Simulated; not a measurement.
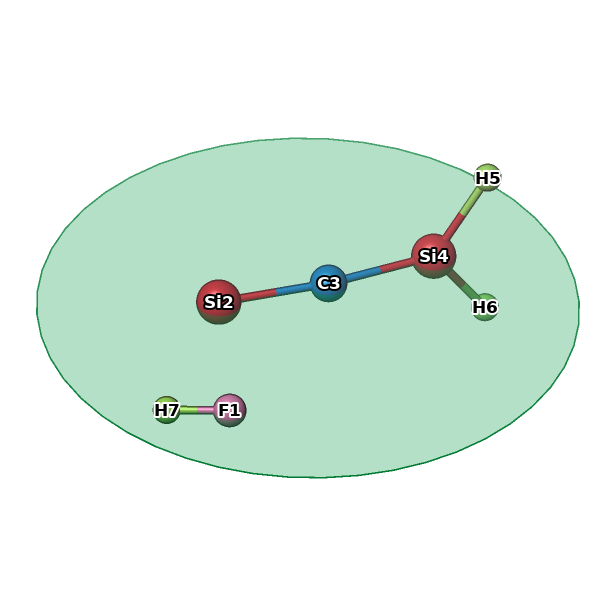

A disc through the centre of mass is drawn in. Atoms fade into the background with distance from the viewer. Computed geometry: PBE-D4/def2-SVP optimisation. No frequency run is at hand to confirm it as a minimum.

### Is the plane of the disc a mirror plane of the structure?

Yes. The reflection leaves F1, Si2, C3, Si4, H7 in place and moves H5 ↔ H6. The point group is Cs.

Run time: the calculation behind this (7 atoms in its input) took 8.5 s on 2 threads of AMD EPYC 9R45. The host was shared with other jobs. The program was a development build.
